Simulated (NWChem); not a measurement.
CH5AlF3P: single-point calculation

The run: single-point calculation of CH5AlF3P. Method and program: HF/pcseg-1, RHF (NWChem 7.3.0).

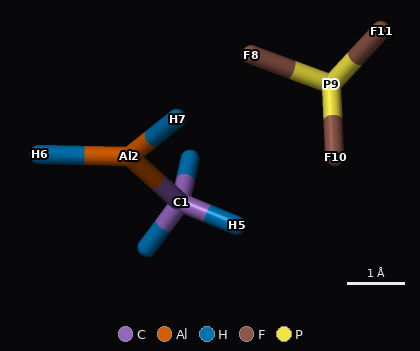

Figure 1. The input geometry (stick view, seen at a tilt; atoms are numbered from 1 in the order of the input). Sticks mark near contacts.

### The input
```
echo
START mol
TITLE "CH5AlF3P hf"
memory total 2200 mb

GEOMETRY units atomic noautosym nocenter noautoz
   C     -0.86403948    -1.29616315    -0.65943883
   Al     1.04722953     1.48910419     0.81492549
   H     -2.02546515    -2.28637964     0.73196652
   H     -2.16020262    -0.56068174    -2.10073294
   H      0.34897572    -2.67547425    -1.60449086
   H      0.01373831     2.94608303     3.23131829
   H      3.63974480     2.38351156    -0.41358546
   F     -2.24450331     1.31479585    -5.74743193
   P     -1.95826649    -0.95094798    -7.64594528
   F     -0.19020093    -2.64637246    -5.96662127
   F      0.15525990     0.23995742    -9.35905760
END

BASIS spherical bse
   * library pcseg-1
END

SCF
   thresh 1e-08
   maxiter 80
   print low
END

TASK scf energy
```

Command:
```bash
nwchem mol.nw > mol.out
```

### The program's output
```
============================== echo of input deck ==============================
echo
START mol
TITLE "CH5AlF3P hf"
memory total 2200 mb

GEOMETRY units atomic noautosym nocenter noautoz
   C     -0.86403948    -1.29616315    -0.65943883
   Al     1.04722953     1.48910419     0.81492549
   H     -2.02546515    -2.28637964     0.73196652
   H     -2.16020262    -0.56068174    -2.10073294
   H      0.34897572    -2.67547425    -1.60449086
   H      0.01373831     2.94608303     3.23131829
   H      3.63974480     2.38351156    -0.41358546
   F     -2.24450331     1.31479585    -5.74743193
   P     -1.95826649    -0.95094798    -7.64594528
   F     -0.19020093    -2.64637246    -5.96662127
   F      0.15525990     0.23995742    -9.35905760
END

BASIS spherical bse
   * library pcseg-1
END

SCF
   thresh 1e-08
   maxiter 80
   print low
END

TASK scf energy
================================================================================

             Northwest Computational Chemistry Package (NWChem) 7.3.0
             --------------------------------------------------------

           Job information
           ---------------

    nwchem branch   = 7.3.0
    use scalapack   = T
    input           = mol.nw
    prefix          = mol.
    data base       = ./mol.db
    status          = startup
    nproc           =        1

           Memory information
           ------------------

    heap     =     72089600 doubles =      550.0 Mbytes
    stack    =     72089597 doubles =      550.0 Mbytes
    global   =    144179200 doubles =     1100.0 Mbytes (distinct from heap & stack)
    total    =    288358397 doubles =     2200.0 Mbytes
    verify   = yes
    hardfail = no

           Directory information
           ---------------------

  0 permanent = .
  0 scratch   = .

                                NWChem Input Module
                                -------------------

                                    CH5AlF3P hf
                                    -----------

                             Geometry "geometry" -> ""
                             -------------------------

 Output coordinates in a.u. (scale by  1.000000000 to convert to a.u.)

  No.       Tag          Charge          X              Y              Z
 ---- ---------------- ---------- -------------- -------------- --------------
    1 C                    6.0000    -0.86403948    -1.29616315    -0.65943883
    2 Al                  13.0000     1.04722953     1.48910419     0.81492549
    3 H                    1.0000    -2.02546515    -2.28637964     0.73196652
    4 H                    1.0000    -2.16020262    -0.56068174    -2.10073294
    5 H                    1.0000     0.34897572    -2.67547425    -1.60449086
    6 H                    1.0000     0.01373831     2.94608303     3.23131829
    7 H                    1.0000     3.63974480     2.38351156    -0.41358546
    8 F                    9.0000    -2.24450331     1.31479585    -5.74743193
    9 P                   15.0000    -1.95826649    -0.95094798    -7.64594528
   10 F                    9.0000    -0.19020093    -2.64637246    -5.96662127
   11 F                    9.0000     0.15525990     0.23995742    -9.35905760

      Atomic Mass
      -----------

      C                 12.000000
      Al                26.981540
      H                  1.007825
      F                 18.998400
      P                 30.973760

 Effective nuclear repulsion energy (a.u.)     370.2246221243

            Nuclear Dipole moment (a.u.)
            ----------------------------
        X                 Y               Z
 ---------------- ---------------- ----------------
   -41.6424583400   -12.7003578800  -297.8653024600

            XYZ format geometry
            -------------------
    11
 geometry
 C                    -0.45723004    -0.68590005    -0.34896003
 Al                    0.55417004     0.78800006     0.43124003
 H                    -1.07183008    -1.20990009     0.38734003
 H                    -1.14313008    -0.29670002    -1.11166008
 H                     0.18467001    -1.41580010    -0.84906006
 H                     0.00727000     1.55900011     1.70994012
 H                     1.92607014     1.26130009    -0.21886002
 F                    -1.18774009     0.69576005    -3.04141022
 P                    -1.03627007    -0.50322004    -4.04606029
 F                    -0.10065000    -1.40040010    -3.15740023
 F                     0.08216001     0.12698001    -4.95260035

 ==============================================================================
                                internuclear distances
 ------------------------------------------------------------------------------
       center one      |      center two      | atomic units |       a.u.
 ------------------------------------------------------------------------------
    2 Al               |   1 C                |     3.68570  |     3.68570
    3 H                |   1 C                |     2.06530  |     2.06530
    4 H                |   1 C                |     2.07323  |     2.07323
    5 H                |   1 C                |     2.06568  |     2.06568
    6 H                |   2 Al               |     3.00497  |     3.00497
    7 H                |   2 Al               |     3.00505  |     3.00505
    9 P                |   8 F                |     2.96983  |     2.96983
   10 F                |   9 P                |     2.96996  |     2.96996
   11 F                |   9 P                |     2.96985  |     2.96985
 ------------------------------------------------------------------------------
                         number of included internuclear distances:          9
 ==============================================================================

 ==============================================================================
                                 internuclear angles
 ------------------------------------------------------------------------------
        center 1       |       center 2       |       center 3       |  degrees
 ------------------------------------------------------------------------------
    2 Al               |   1 C                |   3 H                |   112.61
    2 Al               |   1 C                |   4 H                |   109.52
    2 Al               |   1 C                |   5 H                |   112.53
    3 H                |   1 C                |   4 H                |   106.67
    3 H                |   1 C                |   5 H                |   108.56
    4 H                |   1 C                |   5 H                |   106.62
    1 C                |   2 Al               |   6 H                |   120.65
    1 C                |   2 Al               |   7 H                |   120.58
    6 H                |   2 Al               |   7 H                |   118.76
    8 F                |   9 P                |  10 F                |    97.55
    8 F                |   9 P                |  11 F                |    97.55
   10 F                |   9 P                |  11 F                |    97.55
 ------------------------------------------------------------------------------
                            number of included internuclear angles:         12
 ==============================================================================

 Summary of "ao basis" -> "" (spherical)
 ------------------------------------------------------------------------------
       Tag                 Description            Shells   Functions and Types
 ---------------- ------------------------------  ------  ---------------------
 *                          pcseg-1                   on all atoms

                      Basis "ao basis" -> "ao basis" (spherical)
                      -----
  [basis functions not shown]

 Summary of "ao basis" -> "ao basis" (spherical)
 ------------------------------------------------------------------------------
       Tag                 Description            Shells   Functions and Types
 ---------------- ------------------------------  ------  ---------------------
 C                          pcseg-1                  6       14   3s2p1d
 Al                         pcseg-1                  8       18   4s3p1d
 H                          pcseg-1                  3        5   2s1p
 F                          pcseg-1                  6       14   3s2p1d
 P                          pcseg-1                  8       18   4s3p1d

                                 NWChem SCF Module
                                 -----------------

                                    CH5AlF3P hf

  ao basis        = "ao basis"
  functions       =   117
  atoms           =    11
  closed shells   =    33
  open shells     =     0
  charge          =   0.00
  wavefunction    = RHF
  input vectors   = atomic
  output vectors  = ./mol.movecs
  use symmetry    = F
  symmetry adapt  = F

 Forming initial guess at       0.0s

 Starting SCF solution at       0.5s

       Final RHF  results
       ------------------

         Total SCF energy =   -921.658962498739
      One-electron energy =  -2017.108895899440
      Two-electron energy =    725.225311276387
 Nuclear repulsion energy =    370.224622124313

        Time for solution =     18.3s

 Task  times  cpu:       18.8s     wall:       18.8s
 Total times  cpu:       18.8s     wall:       18.8s
```

### Results in brief

- outcome: converged
- total energy: −921.658962 hartree
- basis functions: 117
- hardware: 1 thread of AMD EPYC (Zen 4), 16 GiB of memory available, shared host
- wall time: 20 s
- peak memory: 0.1 GiB
